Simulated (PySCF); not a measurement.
# PN (SMILES N#P) at 3 levels

Wanted: a comparison of 3 runs (CCSD(T)/ccECP-cc-pVDZ, CCSD(T)/ccECP-aug-cc-pVDZ, CCSD(T)/ccECP-cc-pVTZ) of PN. The job is set up through a Python script.

The calculation is run with PySCF 2.14.0.

### 1 The system as given

PN has 2 atoms, charge 0, and is taken as a singlet. SMILES: `N#P`. Geometry: the measured bond length.

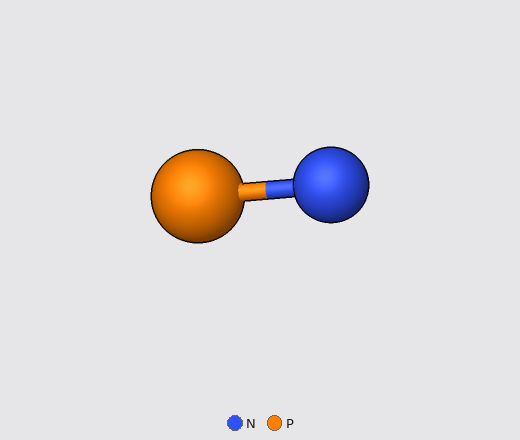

The structure, seen from a chosen angle (nitrogen blue, phosphorus orange).

### 2 A single-point energy at CCSD(T)/ccECP-cc-pVDZ (core potential) (run 1)

job.py reads:

```python
from pyscf import gto, cc

mol = gto.M(
    atom=[
    ('N', (0.000000, 0.000000, 0.000000)),
    ('P', (0.000000, 0.000000, 1.490866)),
],
    spin=0,
    verbose=4,
    basis='ccecp-cc-pvdz',
    max_memory=1860,
    ecp='ccecp',
)

hf = mol.RHF()
hf.conv_tol = 1e-10
hf.kernel()
if not hf.converged:
    hf = hf.newton().run(hf.mo_coeff, hf.mo_occ)

mycc = cc.CCSD(hf)
mycc.kernel()
e_t = mycc.ccsd_t()
energy = mycc.e_tot + e_t
print('Final energy', energy)
```

Launch:

```
$ OMP_NUM_THREADS=1 python job.py
```

The program printed:

```text
PySCF version 2.14.0

[INPUT] num. atoms = 2
[INPUT] num. electrons = 10
[INPUT] charge = 0
[INPUT] spin (= nelec alpha-beta = 2S) = 0
[INPUT] symmetry False subgroup None
[INPUT] Mole.unit = angstrom
[INPUT] Symbol           X                Y                Z      unit          X                Y                Z       unit  Magmom
[INPUT]  1 N      0.000000000000   0.000000000000   0.000000000000 AA    0.000000000000   0.000000000000   0.000000000000 Bohr   0.0
[INPUT]  2 P      0.000000000000   0.000000000000   1.490866000000 AA    0.000000000000   0.000000000000   2.817328428426 Bohr   0.0

nuclear repulsion = 8.87365482410894
number of shells = 10
number of NR pGTOs = 94
number of NR cGTOs = 26
basis = ccecp-cc-pvdz
ecp = ccecp

******** <class 'pyscf.scf.hf.RHF'> ********
method = RHF
initial guess = minao
damping factor = 0
level_shift factor = 0
DIIS = <class 'pyscf.scf.diis.CDIIS'>
diis_start_cycle = 1
diis_space = 8
diis_damp = 0
SCF conv_tol = 1e-10
SCF conv_tol_grad = None
SCF max_cycles = 50
direct_scf = True
direct_scf_tol = 1e-13
Set gradient conv threshold to 1e-05
Initial guess from minao.
init E= -15.670628323422
  HOMO = -0.335142544276812  LUMO = -0.0456090861758572  gap/eV = 7.87861
cycle= 1 E= -15.9584243521977  delta_E= -0.288  |g|= 0.42  |ddm|= 2.55
  HOMO = -0.392526273569755  LUMO = 0.064588830199502  gap/eV = 12.43874
cycle= 2 E= -15.9541382584455  delta_E= 0.00429  |g|= 0.481  |ddm|= 0.976
  HOMO = -0.450571372316784  LUMO = 0.0499822167445393  gap/eV = 13.62076
cycle= 3 E= -16.0146480973823  delta_E= -0.0605  |g|= 0.0346  |ddm|= 0.576
  HOMO = -0.443099631412954  LUMO = 0.0619827944679833  gap/eV = 13.74399
cycle= 4 E= -16.0153650588085  delta_E= -0.000717  |g|= 0.0146  |ddm|= 0.0965
  HOMO = -0.4456923617732  LUMO = 0.0606427635414896  gap/eV = 13.77808
cycle= 5 E= -16.0154879459359  delta_E= -0.000123  |g|= 0.00423  |ddm|= 0.0454
  HOMO = -0.445160128913273  LUMO = 0.0605959799897889  gap/eV = 13.76232
cycle= 6 E= -16.015501834006  delta_E= -1.39e-05  |g|= 0.000928  |ddm|= 0.0166
  HOMO = -0.44531237313531  LUMO = 0.0606364858801099  gap/eV = 13.76757
cycle= 7 E= -16.0155023423282  delta_E= -5.08e-07  |g|= 0.000136  |ddm|= 0.00295
  HOMO = -0.44528934558035  LUMO = 0.060632191676279  gap/eV = 13.76683
cycle= 8 E= -16.0155023495998  delta_E= -7.27e-09  |g|= 8.3e-06  |ddm|= 0.000383
  HOMO = -0.445288295559411  LUMO = 0.0606283259316185  gap/eV = 13.76669
cycle= 9 E= -16.0155023496356  delta_E= -3.58e-11  |g|= 6.08e-07  |ddm|= 3.38e-05
  HOMO = -0.445288249105059  LUMO = 0.0606286094758954  gap/eV = 13.76670
Extra cycle  E= -16.0155023496357  delta_E= -1.42e-13  |g|= 3.21e-07  |ddm|= 2.11e-06
converged SCF energy = -16.0155023496357

******** <class 'pyscf.cc.ccsd.CCSD'> ********
CC2 = 0
CCSD nocc = 5, nmo = 26
max_cycle = 50
direct = 0
conv_tol = 1e-07
conv_tol_normt = 1e-05
diis_space = 6
diis_start_cycle = 0
diis_start_energy_diff = 1e+09
Init t2, MP2 energy = -16.2992825193315  E_corr(MP2) -0.283780169695787
Init E_corr(CCSD) = -0.28378016969582
cycle = 1  E_corr(CCSD) = -0.270303775738918  dE = 0.013476394  norm(t1,t2) = 0.0694093
cycle = 2  E_corr(CCSD) = -0.28772007186423  dE = -0.0174162961  norm(t1,t2) = 0.0319527
cycle = 3  E_corr(CCSD) = -0.286115338184301  dE = 0.00160473368  norm(t1,t2) = 0.0112279
cycle = 4  E_corr(CCSD) = -0.288506011927837  dE = -0.00239067374  norm(t1,t2) = 0.00707153
cycle = 5  E_corr(CCSD) = -0.288938805467814  dE = -0.00043279354  norm(t1,t2) = 0.00186634
cycle = 6  E_corr(CCSD) = -0.28883093132101  dE = 0.000107874147  norm(t1,t2) = 0.000656145
cycle = 7  E_corr(CCSD) = -0.288850784497545  dE = -1.98531765e-05  norm(t1,t2) = 0.000119281
cycle = 8  E_corr(CCSD) = -0.288856312547994  dE = -5.52805045e-06  norm(t1,t2) = 2.93112e-05
cycle = 9  E_corr(CCSD) = -0.288855909145085  dE = 4.0340291e-07  norm(t1,t2) = 1.08054e-05
cycle = 10  E_corr(CCSD) = -0.288855400938656  dE = 5.08206428e-07  norm(t1,t2) = 3.39855e-06
cycle = 11  E_corr(CCSD) = -0.288855621566088  dE = -2.20627432e-07  norm(t1,t2) = 1.05643e-06
cycle = 12  E_corr(CCSD) = -0.28885553799724  dE = 8.35688483e-08  norm(t1,t2) = 3.83883e-07
CCSD converged
E(CCSD) = -16.30435788763294  E_corr = -0.2888555379972397
CCSD(T) correction = -0.0155107171283489
Final energy -16.319868604761286
```

Run time: 0.93 s. Hardware: 1 thread of Intel Xeon Platinum 8488C (Sapphire Rapids), shared host; peak memory 0.12 GiB.

### 3 A single-point energy at CCSD(T)/ccECP-aug-cc-pVDZ (core potential) (run 2)

input.py reads:

```python
from pyscf import gto, cc

molecule = gto.Mole()
molecule.atom = 'N 0.000000 0.000000 0.000000; P 0.000000 0.000000 1.490866'
molecule.ecp = {'N': 'ccecp', 'P': 'ccecp'}
molecule.verbose = 3
molecule.charge = 0
molecule.basis = 'ccecp-aug-cc-pvdz'
molecule.max_memory = 1860
molecule.build()

mf = molecule.RHF()
mf.conv_tol = 1e-10
mf.kernel()
if not mf.converged:
    mf = mf.newton().run(mf.mo_coeff, mf.mo_occ)

mycc = cc.CCSD(mf)
mycc.kernel()
e_t = mycc.ccsd_t()
e_tot = mycc.e_tot + e_t
print('Final energy', e_tot)
```

Launch:

```
$ OMP_NUM_THREADS=1 python input.py
```

The program printed:

```text
converged SCF energy = -16.0275076752045
E(CCSD) = -16.33387215088829  E_corr = -0.3063644756838051
CCSD(T) correction = -0.0178444324128359
Final energy -16.35171658330113
```

Run time: 1.6 s. Hardware: 1 thread of Intel Xeon Platinum 8488C (Sapphire Rapids), shared host; peak memory 0.15 GiB.

### 4 A single-point energy at CCSD(T)/ccECP-cc-pVTZ (core potential) (run 3)

input.py reads:

```python
# phosphorous nitride
from pyscf import gto, scf, cc

mol = gto.M(
    atom='''
N      0.000000     0.000000     0.000000
P      0.000000     0.000000     1.490866
''',
    ecp='ccecp',
    verbose=4,
    basis='ccecp-cc-pvtz',
    max_memory=1860,
)

myscf = scf.RHF(mol)
myscf.conv_tol = 1e-10
myscf.kernel()
if not myscf.converged:
    myscf = myscf.newton().run(myscf.mo_coeff, myscf.mo_occ)

mycc = cc.CCSD(myscf)
mycc.kernel()
e_t = mycc.ccsd_t()
etot = mycc.e_tot + e_t
print('E(%s) = %.9f' % ('CCSD(T)', etot))
```

Launch:

```
$ OMP_NUM_THREADS=1 python input.py
```

The program printed:

```text
PySCF version 2.14.0

[INPUT] num. atoms = 2
[INPUT] num. electrons = 10
[INPUT] charge = 0
[INPUT] spin (= nelec alpha-beta = 2S) = 0
[INPUT] symmetry False subgroup None
[INPUT] Mole.unit = angstrom
[INPUT] Symbol           X                Y                Z      unit          X                Y                Z       unit  Magmom
[INPUT]  1 N      0.000000000000   0.000000000000   0.000000000000 AA    0.000000000000   0.000000000000   0.000000000000 Bohr   0.0
[INPUT]  2 P      0.000000000000   0.000000000000   1.490866000000 AA    0.000000000000   0.000000000000   2.817328428426 Bohr   0.0

nuclear repulsion = 8.87365482410894
number of shells = 18
number of NR pGTOs = 126
number of NR cGTOs = 58
basis = ccecp-cc-pvtz
ecp = ccecp

[... 39 lines left out ...]
converged SCF energy = -16.0386169965619
[... 1 line left out ...]
******** <class 'pyscf.cc.ccsd.CCSD'> ********
CC2 = 0
CCSD nocc = 5, nmo = 58
max_cycle = 50
direct = 0
conv_tol = 1e-07
conv_tol_normt = 1e-05
diis_space = 6
diis_start_cycle = 0
diis_start_energy_diff = 1e+09
Init t2, MP2 energy = -16.3894627760489  E_corr(MP2) -0.350845779486972
Init E_corr(CCSD) = -0.350845779486977
cycle = 1  E_corr(CCSD) = -0.330821967022092  dE = 0.0200238125  norm(t1,t2) = 0.074683
cycle = 2  E_corr(CCSD) = -0.352293213943662  dE = -0.0214712469  norm(t1,t2) = 0.0345037
cycle = 3  E_corr(CCSD) = -0.349218836763727  dE = 0.00307437718  norm(t1,t2) = 0.0131118
cycle = 4  E_corr(CCSD) = -0.351564987688227  dE = -0.00234615092  norm(t1,t2) = 0.00678051
cycle = 5  E_corr(CCSD) = -0.352053143377002  dE = -0.000488155689  norm(t1,t2) = 0.0018812
cycle = 6  E_corr(CCSD) = -0.351968680405341  dE = 8.44629717e-05  norm(t1,t2) = 0.000660437
cycle = 7  E_corr(CCSD) = -0.351971419122945  dE = -2.7387176e-06  norm(t1,t2) = 0.000112517
cycle = 8  E_corr(CCSD) = -0.351982663803334  dE = -1.12446804e-05  norm(t1,t2) = 4.58739e-05
cycle = 9  E_corr(CCSD) = -0.351983580622998  dE = -9.16819664e-07  norm(t1,t2) = 1.64173e-05
cycle = 10  E_corr(CCSD) = -0.351983139172059  dE = 4.41450938e-07  norm(t1,t2) = 3.32276e-06
cycle = 11  E_corr(CCSD) = -0.351983196976393  dE = -5.78043333e-08  norm(t1,t2) = 1.10943e-06
CCSD converged
E(CCSD) = -16.39060019353829  E_corr = -0.3519831969763926
CCSD(T) correction = -0.0234894719460488
E(CCSD(T)) = -16.414089665
```

It took 2.5 s on 1 thread of Intel Xeon Platinum 8488C (Sapphire Rapids), shared host; peak memory 0.17 GiB.

### 5 All runs side by side

```tsv
run	level	energy (Eh)	dipole moment (D) of the reference	HOMO energy (eV)	LUMO energy (eV)	wall time
1	CCSD(T)/ccECP-cc-pVDZ (core potential)	-16.319869	2.89	-12.12	1.65	0.93 s
2	CCSD(T)/ccECP-aug-cc-pVDZ (core potential)	-16.351717	3.13	-12.17	1.28	1.6 s
3	CCSD(T)/ccECP-cc-pVTZ (core potential)	-16.414090	3.22	-12.04	1.32	2.5 s
```

### 6 Outcome

| quantity | value |
| --- | --- |
| run 3: total energy | -16.41409 Eh |
| run 3: dipole moment (Hartree–Fock density) | 3.22 D |
| run 3: HOMO energy (Hartree–Fock orbitals) | -12.04 eV |
| run 3: LUMO energy (Hartree–Fock orbitals) | 1.32 eV |
| run 3: HOMO–LUMO gap (Hartree–Fock orbitals) | 13.36 eV |
| run 3: correlation energy | -375.5 mEh |
| run 3: (T) correction | -23.49 mEh |
| run 3: T1 diagnostic | 0.020 |

In words: Over the runs the total energy spans 2.564 eV. All runs together took 5.1 s, the longest 2.5 s.
